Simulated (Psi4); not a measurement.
Frequency calculation of BH2Cl

The run: frequency calculation of BH2Cl, SMILES BCl. Method and program: CAM-B3LYP/STO-3G, RKS (Psi4 1.11).

The geometry was optimised with CAM-B3LYP/STO-3G.

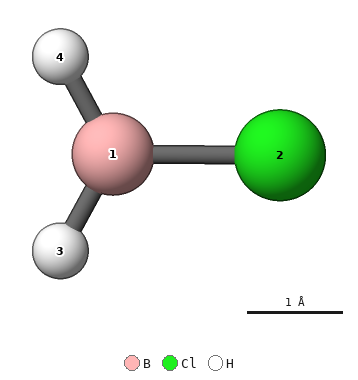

Fig. 1: The input geometry (ball-and-stick view, seen on its broad side; atoms are numbered from 1 in the order of the input).

Input (run_ase.py)
```python
import numpy as np
from ase.calculators.psi4 import Psi4
from ase import Atoms
from ase.vibrations import Vibrations

mol = Atoms(['B', 'Cl', 'H', 'H'], positions=[
    [-0.133878, 0.026505, -0.084497],
    [1.371146, -0.397021, 0.724493],
    [-1.109505, -0.542555, 0.222830],
    [-0.108885, 0.863081, -0.902817],
])
calc = Psi4(atoms=mol, method='cam-b3lyp', basis='STO-3G', memory='1600MB', num_threads=1, charge=0, multiplicity=1, label='psi4-calc')
mol.calc = calc

vib = Vibrations(mol, delta=0.005)
vib.run()
vib.summary()
```

Command:
```bash
python run_ase.py
```

What the program printed
```
gradient() will perform analytic gradient computation.

   => Loading Basis Set <=

    Name: STO-3G
    Role: ORBITAL
    Keyword: BASIS

         ---------------------------------------------------------
                                   SCF
                              RKS Reference
                        1 Threads,   1525 MiB Core
         ---------------------------------------------------------

  ==> Geometry <==

    Molecular point group: c1
    Full point group: C1

    Geometry (in Angstrom), charge = 0, multiplicity = 1:

       Center              X                  Y                   Z               Mass
    ------------   -----------------  -----------------  -----------------  -----------------
         B           -1.076615751819     0.302968436000    -0.578814243247    11.009305360000
         CL           0.428408248181    -0.120557564000     0.230175756753    34.968852682000
         H           -2.052242751819    -0.266091564000    -0.271487243247     1.007825032230
         H           -1.051622751819     1.139544436000    -1.392134243247     1.007825032230

  Running in c1 symmetry.

  Rotational constants: A =      7.90319  B =      0.51282  C =      0.48157 [cm^-1]
  Rotational constants: A = 236931.60209  B =  15373.91171  C =  14437.12605 [MHz]
  Nuclear repulsion =   37.437960833761537

  Charge       = 0
  Multiplicity = 1
  Electrons    = 24
  Nalpha       = 12
  Nbeta        = 12

  ==> Algorithm <==

  SCF Algorithm Type is DF.
  DIIS enabled.
  MOM disabled.
  Fractional occupation disabled.
  Guess Type is SAD.
  Energy threshold   = 1.00e-08
  Density threshold  = 1.00e-08
  Integral threshold = 1.00e-12

  ==> Primary Basis <==

  Basis Set: STO-3G
    Blend: STO-3G
    Number of shells: 10
    Number of basis functions: 16
    Number of Cartesian functions: 16
    Spherical Harmonics?: true
    Max angular momentum: 1

  ==> DFT Potential <==

   => LibXC <=

    Version 7.1.2

   => Composite Functional: CAM-B3LYP <=

    CAM-B3LYP Hyb-GGA Exchange-Correlation Functional

    Deriv               =              1
    GGA                 =           TRUE
    Meta                =          FALSE

    Exchange Hybrid     =           TRUE
    MP2 Hybrid          =          FALSE

   => Exchange Functionals <=

    0.3500         Becke 88 [omega = 0.3300]
    0.4600   Short-range recipe for B88 functional - erf [omega = 0.3300]

   => Exact (HF) Exchange <=

    0.4600            HF,LR [omega = 0.3300]
    0.1900               HF

   => Correlation Functionals <=

    0.1900   Vosko, Wilk & Nusair (VWN5)
    0.8100   Lee, Yang & Parr

   => LibXC Density Thresholds  <==

    XC_HYB_GGA_XC_CAM_B3LYP:  1.00E-14

   => Molecular Quadrature <=

    Radial Scheme          =       TREUTLER
    Pruning Scheme         =           NONE
    Nuclear Scheme         =       TREUTLER

    Blocking Scheme        =         OCTREE
    BS radius alpha        =              1
    Pruning alpha          =              1
    Radial Points          =             75
    Spherical Points       =            302
    Total Points           =          84350
    Total Blocks           =            688
    Max Points             =            256
    Max Functions          =             16
    Weights Tolerance      =       1.00E-15

   => Loading Basis Set <=

    Name: (STO-3G AUX)
    Role: JKFIT
    Keyword: DF_BASIS_SCF

  ==> Integral Setup <==

  DFHelper Memory: AOs need 0.002 GiB; user supplied 1.087 GiB.
  SCF_SUBTYPE=INCORE selected. In-core MEM_DF algorithm will be used.
  Using in-core AOs.

  ==> MemDFJK: Density-Fitted J/K Matrices <==

    J tasked:                   Yes
    K tasked:                   Yes
    wK tasked:                  Yes
    Omega:                3.300E-01
    Memory [MiB]:              1113
    Algorithm:                 Core
    Schwarz Cutoff:           1E-12
    Mask sparsity (%):       0.0000
    Fitting Condition:        1E-10

   => Auxiliary Basis Set <=

  Basis Set: (STO-3G AUX)
    Blend: DEF2-UNIVERSAL-JKFIT
    Number of shells: 75
    Number of basis functions: 239
    Number of Cartesian functions: 284
    Spherical Harmonics?: true
    Max angular momentum: 4

  Cached 100.0% of DFT collocation blocks in 0.030 [GiB].

  Minimum eigenvalue in the overlap matrix is 2.5317879623E-01.
  Reciprocal condition number of the overlap matrix is 1.2733161363E-01.
    Using symmetric orthogonalization.

  ==> Pre-Iterations <==

  SCF Guess: Superposition of Atomic Densities via on-the-fly atomic UHF (no occupation information).

   -------------------------
    Irrep   Nso     Nmo
   -------------------------
     A         16      16
   -------------------------
    Total      16      16
   -------------------------

  ==> Iterations <==

                           Total Energy        Delta E     RMS |[F,P]|

   @DF-RKS iter SAD:  -479.96525242188386   -4.79965e+02   0.00000e+00
   @DF-RKS iter   1:  -480.85950597428973   -8.94254e-01   1.39512e-02 ADIIS/DIIS
   @DF-RKS iter   2:  -480.88587289465613   -2.63669e-02   9.28390e-03 ADIIS/DIIS
   @DF-RKS iter   3:  -480.90332122419380   -1.74483e-02   5.76327e-04 ADIIS/DIIS
   @DF-RKS iter   4:  -480.90340006192201   -7.88377e-05   3.41726e-05 DIIS
   @DF-RKS iter   5:  -480.90340063330967   -5.71388e-07   6.73813e-06 DIIS
   @DF-RKS iter   6:  -480.90340065758124   -2.42716e-08   1.54612e-06 DIIS
   @DF-RKS iter   7:  -480.90340065873926   -1.15801e-09   4.27159e-08 DIIS
   @DF-RKS iter   8:  -480.90340065874011   -8.52651e-13   3.44667e-09 DIIS
  Energy and wave function converged.

  ==> Post-Iterations <==

   Electrons on quadrature grid:
      Ntotal   =   24.0000042581 ; deviation = 4.258e-06

    Orbital Energies [Eh]
    ---------------------

    Doubly Occupied:

       1A   -100.549550     2A     -9.346486     3A     -7.124210
       4A     -7.114487     5A     -7.110692     6A     -6.711082
       7A     -0.867469     8A     -0.557419     9A     -0.446223
      10A     -0.418694    11A     -0.362662    12A     -0.315093

    Virtual:

      13A      0.067691    14A      0.313281    15A      0.517692
      16A      0.579877

    Final Occupation by Irrep:
              A
    DOCC [    12 ]
    NA   [    12 ]
    NB   [    12 ]

  @DF-RKS Final Energy:  -480.90340065874011

   => Energetics <=

    Nuclear Repulsion Energy =             37.4379608337615366
    One-Electron Energy =                -737.6460573259568037
    Two-Electron Energy =                 244.2430308561420418
    DFT Exchange-Correlation Energy =     -24.9383350226868146
    Empirical Dispersion Energy =           0.0000000000000000
    VV10 Nonlocal Energy =                  0.0000000000000000
    Total Energy =                       -480.9034006587401109

Computation Completed

Properties will be evaluated at   0.000000,   0.000000,   0.000000 [a0]

Properties computed using the SCF density matrix

 Multipole Moments:

 ------------------------------------------------------------------------------------
     Multipole            Electronic (a.u.)      Nuclear  (a.u.)        Total (a.u.)
 ------------------------------------------------------------------------------------

 L = 1.  Multiply by 2.5417464519 to convert [e a0] to [Debye]
 Dipole X            :          1.8878817           -2.2752379           -0.3873562
 Dipole Y            :         -0.5319300            0.6402703            0.1083403
 Dipole Z            :          1.0092351           -1.2183156           -0.2090805
 Magnitude           :                                                    0.4533179

 ------------------------------------------------------------------------------------

	total time  =          1 seconds =       0.02 minutes

         ------------------------------------------------------------
                                   SCF GRAD
         ------------------------------------------------------------

  ==> Geometry <==

    Molecular point group: c1
    Full point group: C1

    Geometry (in Angstrom), charge = 0, multiplicity = 1:

       Center              X                  Y                   Z               Mass
    ------------   -----------------  -----------------  -----------------  -----------------
         B           -1.076615751819     0.302968436000    -0.578814243247    11.009305360000
         CL           0.428408248181    -0.120557564000     0.230175756753    34.968852682000
         H           -2.052242751819    -0.266091564000    -0.271487243247     1.007825032230
         H           -1.051622751819     1.139544436000    -1.392134243247     1.007825032230

  Nuclear repulsion =   37.437960833761537

  ==> Basis Set <==

  Basis Set: STO-3G
    Blend: STO-3G
    Number of shells: 10
    Number of basis functions: 16
    Number of Cartesian functions: 16
    Spherical Harmonics?: true
    Max angular momentum: 1

  ==> DFJKGrad: Density-Fitted SCF Gradients <==

    Gradient:                    1
    J tasked:                  Yes
    K tasked:                  Yes
    wK tasked:                 Yes
    Omega:               3.300E-01
    Integrals threads:           1
    Memory [MiB]:             1144
    Schwarz Cutoff:          1E-12
    Fitting Condition:       1E-10

   => Auxiliary Basis Set <=

  Basis Set: (STO-3G AUX)
    Blend: DEF2-UNIVERSAL-JKFIT
    Number of shells: 75
    Number of basis functions: 239
    Number of Cartesian functions: 284
    Spherical Harmonics?: true
    Max angular momentum: 4

  ==> DFT Potential <==

   => LibXC <=

    Version 7.1.2

   => Composite Functional: CAM-B3LYP <=

    CAM-B3LYP Hyb-GGA Exchange-Correlation Functional

    Deriv               =              1
    GGA                 =           TRUE
    Meta                =          FALSE

    Exchange Hybrid     =           TRUE
    MP2 Hybrid          =          FALSE

   => Exchange Functionals <=

    0.3500         Becke 88 [omega = 0.3300]
    0.4600   Short-range recipe for B88 functional - erf [omega = 0.3300]

   => Exact (HF) Exchange <=

    0.4600            HF,LR [omega = 0.3300]
    0.1900               HF

   => Correlation Functionals <=

    0.1900   Vosko, Wilk & Nusair (VWN5)
    0.8100   Lee, Yang & Parr

   => LibXC Density Thresholds  <==

    XC_HYB_GGA_XC_CAM_B3LYP:  1.00E-14

   => Molecular Quadrature <=

    Radial Scheme          =       TREUTLER
    Pruning Scheme         =           NONE
    Nuclear Scheme         =       TREUTLER

    Blocking Scheme        =         OCTREE
    BS radius alpha        =              1
    Pruning alpha          =              1
    Radial Points          =             75
    Spherical Points       =            302
    Total Points           =          84350
    Total Blocks           =            688
    Max Points             =            256
    Max Functions          =             16
    Weights Tolerance      =       1.00E-15

  -Total Gradient:
     Atom            X                  Y                   Z
    ------   -----------------  -----------------  -----------------
       1        0.000015424458     0.001393249020    -0.001765383518
       2        0.000017103617     0.000069866392     0.000032755560
       3       -0.000013062323     0.000077950295     0.000073591461
       4       -0.000011561199    -0.001543286711     0.001663271075

	total time  =          0 seconds =       0.00 minutes
```

Standard output
```
---------------------
  #    meV     cm^-1
---------------------
  0    2.9i     23.1i
  1    0.6i      5.0i
  2    0.1i      0.8i
  3    0.0i      0.1i
  4    0.0       0.3
  5    0.3       2.0
  6  115.1     928.0
  7  119.1     960.8
  8  131.8    1063.2
  9  170.7    1377.1
 10  374.8    3022.8
 11  395.5    3189.9
---------------------
Zero-point energy: 0.654 eV
```

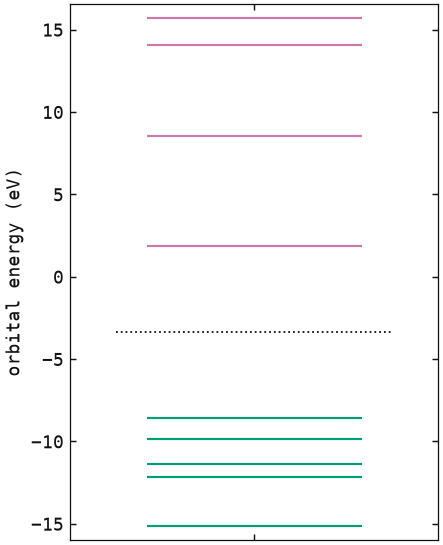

Fig. 2: Orbital energies near the frontier; the dotted line parts filled from empty levels, and levels within 0.02 eV of each other stand side by side. Highest filled −8.57 eV, lowest empty 1.84 eV, 10.41 eV apart.

Results in brief

- outcome: converged
- total energy: −480.903409 hartree
- basis functions: 16
- HOMO: −8.57 eV
- LUMO: 1.84 eV
- dipole moment: 1.15 D
- hardware: 1 thread of AMD EPYC (Zen 5), 32 GiB of memory available, shared host
- wall time: 25 s
- peak memory: 0.51 GiB
